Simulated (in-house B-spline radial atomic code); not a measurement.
System: the Pu⁴⁸⁺ ion, configuration [Kr] 4d10. Method: Dirac-Coulomb AM05, spherical fractional occupations, Fermi nucleus, basis-set limit; computed with an in-house B-spline radial code.

```
Z = 94
electrons = 46.0
configuration = [Kr] 4d10
hamiltonian = dirac
method = am05
spin_polarised = False
nucleus = fermi
rms_radius = 5.8948
mass_number = 244
atomic_mass = 244.064204401
speed_of_light = 137.035999084
```

Wanted: the number of electrons inside radius r (solid) and the radial density 4πr²ρ (dashed).

The count levels off at 46 electrons. Half of them lie within 0.148 bohr, 90 % within 0.373 bohr and 99 % within 0.529 bohr. The radial density has minima at 0.018, 0.072 and 0.21 bohr, where the count stands at 2.1, 11.0 and 29.2; these part the shells that the density resolves.

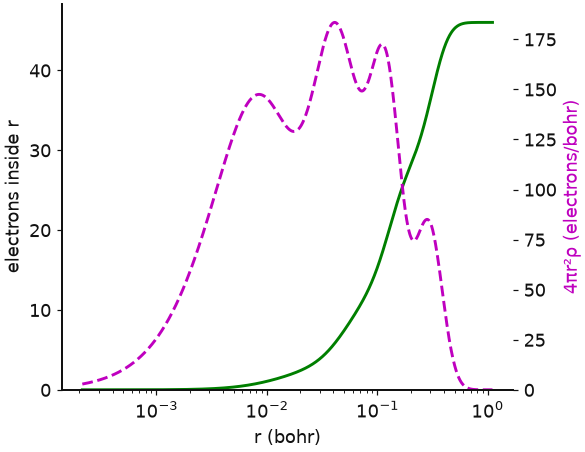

The run behind this took 0.74 s of wall time on one thread (processor not recorded).
